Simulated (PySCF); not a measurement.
**NMR shielding calculation of C$_{8}$H$_{8}$S**

The run: NMR shielding calculation of C$_{8}$H$_{8}$S, SMILES C1=C(c2cccs2)CC1. Method and program: GIAO B97-D/IGLO-II NMR shielding, non-relativistic, gas phase (PySCF 2.14.0).

The geometry comes from this level: GFN2-xTB. It belongs to a series of runs on one base structure; here: B97-D/IGLO-II; grid level 3; aux def2-universal-jkfit. Figures and captions count atoms from 1; the log counts them from 0 in places.

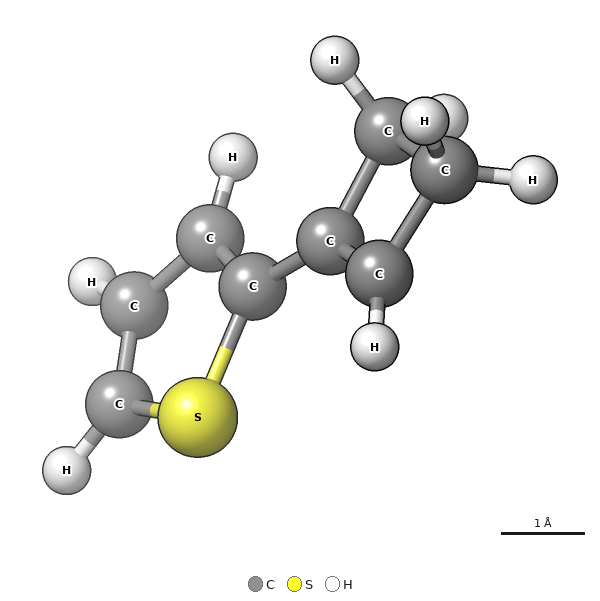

**Figure 1.** The structure as given in the input (ball-and-stick view, seen at a tilt).

Input file:
```
{"job": {"kind": "nmr", "xc": "B97-D", "basis": "IGLO-II", "pop": true, "grid": 3, "scf": {"aux": "def2-universal-jkfit"}}, "charge": 0, "multiplicity": 1}
C     -1.573726    -1.243642     0.445363
C     -0.692603    -0.278455     0.133595
C      0.722719    -0.186641    -0.007394
C      1.457752     0.914360    -0.364197
C      2.841768     0.663225    -0.418769
C      3.153783    -0.620794    -0.102683
S      1.761496    -1.558038     0.269274
C     -1.762588     0.775146    -0.042695
C     -2.769302    -0.344640     0.322342
H     -1.484811    -2.284951     0.693862
H      1.011983     1.868941    -0.580460
H      3.574249     1.405259    -0.682406
H      4.120891    -1.081379    -0.064213
H     -1.717592     1.601684     0.664000
H     -1.859190     1.167310    -1.053382
H     -3.470609    -0.607335    -0.468902
H     -3.321216    -0.178021     1.246757
```

The first line tells a small driver script what to run in PySCF; the rest is the geometry in Å.

Run on 1 CPU thread, shared host.

Launch command:
```bash
OMP_NUM_THREADS=1 python <driver script> task.json out
```

What the program printed:
```
final grid: 210288 points
cycle   1  E = -707.5071437676  dE =  1.311e+00  |g| = 6.129e-01  |ddm| = 3.886e+00
cycle   2  E = -707.3242587238  dE =  1.829e-01  |g| = 1.002e+00  |ddm| = 1.439e+00
cycle   3  E = -707.5902243541  dE = -2.660e-01  |g| = 2.228e-01  |ddm| = 1.120e+00
cycle   4  E = -707.6026138068  dE = -1.239e-02  |g| = 1.107e-01  |ddm| = 3.451e-01
cycle   5  E = -707.6056063279  dE = -2.993e-03  |g| = 4.156e-02  |ddm| = 1.147e-01
cycle   6  E = -707.6060348881  dE = -4.286e-04  |g| = 1.613e-02  |ddm| = 5.138e-02
cycle   7  E = -707.6060984725  dE = -6.358e-05  |g| = 5.389e-03  |ddm| = 1.589e-02
cycle   8  E = -707.6061052237  dE = -6.751e-06  |g| = 1.042e-03  |ddm| = 4.647e-03
cycle   9  E = -707.6061053593  dE = -1.356e-07  |g| = 7.082e-04  |ddm| = 1.324e-03
cycle  10  E = -707.6061054969  dE = -1.376e-07  |g| = 2.090e-04  |ddm| = 7.675e-04
cycle  11  E = -707.6061055077  dE = -1.079e-08  |g| = 7.371e-05  |ddm| = 2.237e-04
cycle  12  E = -707.6061055090  dE = -1.299e-09  |g| = 1.048e-05  |ddm| = 6.120e-05
cycle  13  E = -707.6061055090  dE =  1.364e-12  |g| = 1.067e-05  |ddm| = 2.227e-05
converged SCF energy = -707.6061055090

GIAO shielding tensors (ppm)
atom      isotropic    diamagn.    paramagn.     s11        s22        s33       span
  0 C       59.374     256.714    -197.340    -18.071     54.722    141.471    159.542
  1 C       41.960     251.063    -209.103    -52.067     45.001    132.947    185.015
  2 C       41.591     248.955    -207.363    -14.733     21.313    118.194    132.927
  3 C       63.445     254.105    -190.660     -3.937     46.750    147.522    151.459
  4 C       60.458     253.192    -192.734    -14.175     48.012    147.535    161.710
  5 C       59.021     256.386    -197.365    -24.595     62.770    138.888    163.483
  6 S      278.913    1062.090    -783.177    139.596    297.787    399.355    259.759
  7 C      151.902     249.024     -97.123    143.426    148.805    163.474     20.047
  8 C      153.840     252.474     -98.634    140.519    160.269    160.732     20.213
  9 H       26.017      33.195      -7.178     23.891     26.186     27.973      4.082
 10 H       25.402      33.379      -7.977     22.519     25.349     28.339      5.821
 11 H       25.399      29.181      -3.782     22.982     25.420     27.795      4.814
 12 H       25.386      29.791      -4.405     22.864     25.336     27.958      5.095
 13 H       29.420      31.559      -2.139     26.154     28.511     33.595      7.441
 14 H       29.408      31.576      -2.168     26.140     28.515     33.569      7.429
 15 H       29.606      29.959      -0.353     26.683     27.497     34.639      7.956
 16 H       29.600      29.970      -0.370     26.697     27.488     34.614      7.917
```

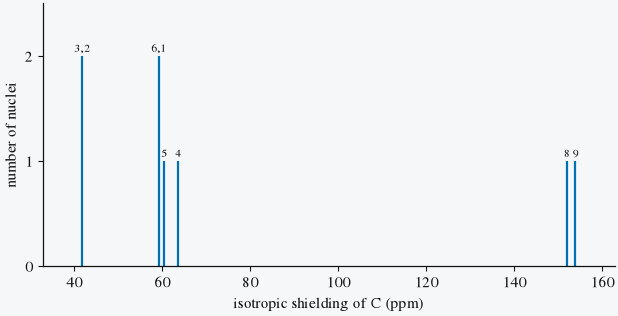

**Figure 2.** Isotropic shieldings of the carbon nuclei in this fixed geometry, labelled by atom number; shielding grows to the right, so chemical shift grows to the left. The least shielded is C3 (41.6 ppm), the most shielded C9 (153.8 ppm).

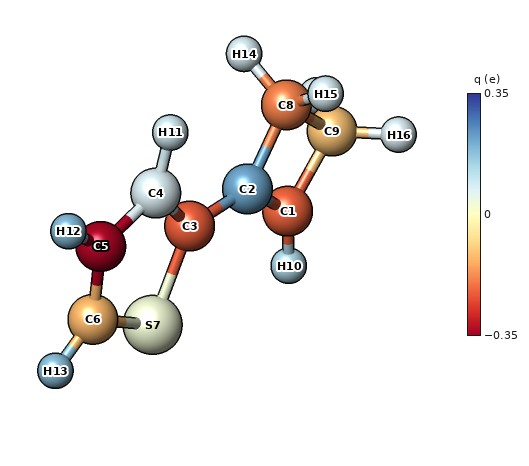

**Figure 3.** ESP-fitted charges, as the colour of each atom (ball-and-stick view, seen at a tilt; atoms are numbered from 1 in the order of the input). By element: C −0.34 to +0.22, S +0.03 and H +0.07 to +0.19 e.

Key numbers:

| quantity | value |
| --- | --- |
| outcome | converged |
| total energy | −707.606106 hartree |
| HOMO | −5.01 eV |
| LUMO | −1.75 eV |
| dipole moment | 0.57 D |
| isotropic shielding, C | 41.6 to 153.8 ppm |
| isotropic shielding, S | 278.9 ppm |
| isotropic shielding, H | 25.4 to 29.6 ppm |
| wall time | 74 s |
| peak memory | 0.88 GiB |

Settings chosen away from the usual ones: B97-D/IGLO-II; grid level 3; aux def2-universal-jkfit.

Hardware used: one thread of Arm Neoverse V1. The machine was shared with other jobs.
